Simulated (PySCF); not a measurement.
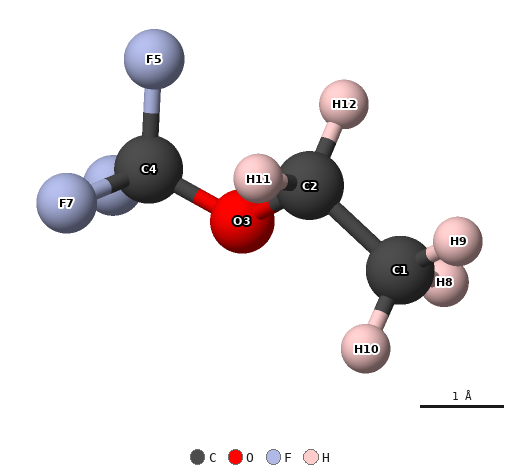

The structure as given in the input (ball-and-stick view, seen at a tilt; atoms are numbered from 1 in the order of the input). Bond lengths as drawn: C–C 1.52 Å, C–F 1.33 to 1.35 Å, C–H 1.09 to 1.10 Å and C–O 1.31 to 1.45 Å.

# NMR shielding calculation of C3H5F3O

System: C3H5F3O, SMILES CCOC(F)(F)F.
Method: GIAO PBE0/pcSseg-1 NMR shielding, non-relativistic, gas phase (PySCF 2.14.0).

The geometry comes from this level: GFN2-xTB, NEB image 6 of 0 to 8. It belongs to a series of runs on one base structure; here: NEB image 6 of 0 to 8. Figures and captions count atoms from 1; the log counts them from 0 in places.

## Input file
```
{"job": {"kind": "nmr", "xc": "PBE0", "basis": "pcSseg-1", "pop": false}, "charge": 0, "multiplicity": 1}
C      1.802100     0.008100    -0.192300
C      0.327400     0.278800    -0.418300
O     -0.414200    -0.542700     0.513800
C     -1.698100    -0.294100     0.635600
F     -2.324600    -0.025700    -0.525600
F     -2.315600    -1.339900     1.175700
F     -1.975000     0.763300     1.428500
H      1.993600    -1.059000    -0.256200
H      2.387200     0.521700    -0.950100
H      2.105600     0.357900     0.789700
H      0.086500     1.333500    -0.249100
H      0.026300    -0.002500    -1.433600
```

The first line tells a small driver script what to run in PySCF; the rest is the geometry in Å.

Run as:
```bash
OMP_NUM_THREADS=1 python <driver script> task.json out
```

## Output
```
coarse grid: 10704 points
cycle   1  E = -491.3111987717  dE =  1.106e+00  |g| = 1.017e+00  |ddm| = 2.860e+00
cycle   2  E = -491.1640011633  dE =  1.472e-01  |g| = 1.447e+00  |ddm| = 1.094e+00
cycle   3  E = -491.4836757944  dE = -3.197e-01  |g| = 4.047e-02  |ddm| = 6.417e-01
cycle   4  E = -491.4838540806  dE = -1.783e-04  |g| = 2.638e-02  |ddm| = 3.695e-02
cycle   5  E = -491.4839914347  dE = -1.374e-04  |g| = 5.397e-03  |ddm| = 1.784e-02
cycle   6  E = -491.4839961029  dE = -4.668e-06  |g| = 1.598e-03  |ddm| = 3.183e-03
final grid: 106504 points
cycle   7  E = -491.5553247954  dE = -4.103e-05  |g| = 9.630e-03  |ddm| = 1.812e-02
cycle   8  E = -491.5553132495  dE =  1.155e-05  |g| = 1.278e-02  |ddm| = 1.133e-02
cycle   9  E = -491.5553417100  dE = -2.846e-05  |g| = 8.561e-04  |ddm| = 6.455e-03
cycle  10  E = -491.5553418432  dE = -1.331e-07  |g| = 2.895e-04  |ddm| = 7.204e-04
cycle  11  E = -491.5553418567  dE = -1.352e-08  |g| = 7.448e-05  |ddm| = 1.793e-04
cycle  12  E = -491.5553418574  dE = -7.245e-10  |g| = 2.002e-05  |ddm| = 4.283e-05
```

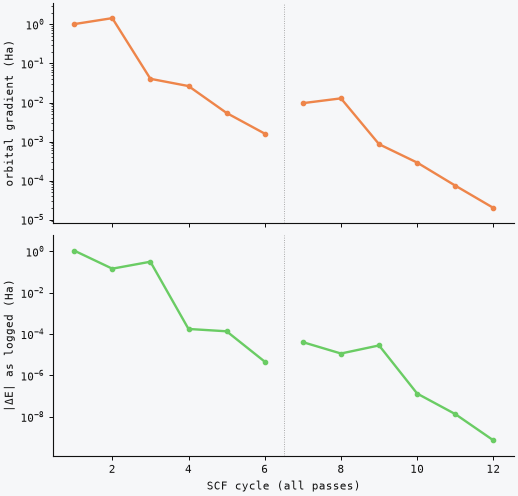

Convergence of the self-consistent field: orbital gradient and size of the energy change against the SCF cycle. The dotted line marks the change from a coarse to the final integration grid. The first 6 cycles use a coarse grid, the final grid takes over at cycle 7, and the field converges after 12 cycles in all.

```
converged SCF energy = -491.5553418574

GIAO shielding tensors (ppm)
atom      isotropic    diamagn.    paramagn.     s11        s22        s33       span
  0 C      170.459     246.904     -76.444    155.769    169.762    185.847     30.079
  1 C      118.932     246.598    -127.666     84.537    104.894    167.366     82.829
  2 O      223.679     400.143    -176.464    182.309    187.623    301.106    118.797
  3 C       56.077     237.105    -181.027     46.387     51.269     70.577     24.190
  4 F      249.491     473.563    -224.072    163.318    228.163    356.992    193.674
  5 F      244.994     468.879    -223.885    173.006    205.903    356.073    183.066
  6 F      246.484     472.118    -225.633    158.831    213.381    367.241    208.410
  7 H       30.107      29.176       0.930     26.025     28.498     35.796      9.771
  8 H       30.552      28.213       2.340     26.512     27.528     37.618     11.106
  9 H       30.113      29.210       0.903     25.954     28.397     35.988     10.034
 10 H       27.568      30.960      -3.392     22.715     28.340     31.650      8.935
 11 H       27.448      30.794      -3.346     22.051     28.343     31.951      9.899
```

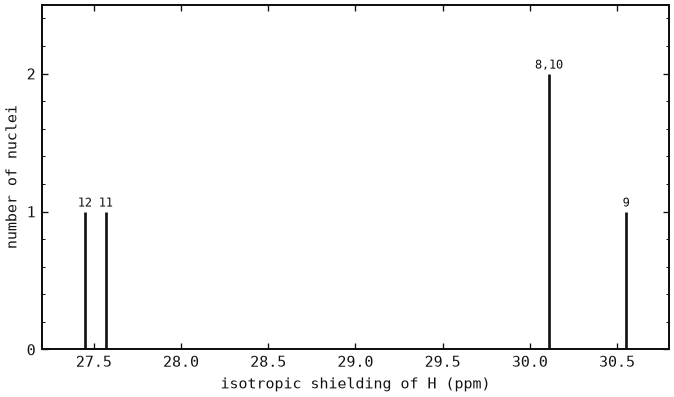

Isotropic shieldings of the hydrogen nuclei in this fixed geometry, labelled by atom number; shielding grows to the right, so chemical shift grows to the left. The least shielded is H12 (27.4 ppm), the most shielded H9 (30.6 ppm).

## Key numbers

```json
{"quantity": "outcome", "value": "converged"}
{"quantity": "total energy", "value": "−491.555342 hartree"}
{"quantity": "HOMO", "value": "−9.43 eV"}
{"quantity": "LUMO", "value": "1.38 eV"}
{"quantity": "dipole moment", "value": "3.08 D"}
{"quantity": "isotropic shielding, C", "value": "56.1 to 170.5 ppm"}
{"quantity": "isotropic shielding, O", "value": "223.7 ppm"}
{"quantity": "isotropic shielding, F", "value": "245.0 to 249.5 ppm"}
{"quantity": "isotropic shielding, H", "value": "27.4 to 30.6 ppm"}
{"quantity": "hardware", "value": "1 CPU thread, shared host"}
{"quantity": "wall time", "value": "31 s"}
{"quantity": "peak memory", "value": "0.72 GiB"}
```

Hardware: one thread of Intel Xeon at 2.5 GHz. The machine was shared with other jobs.
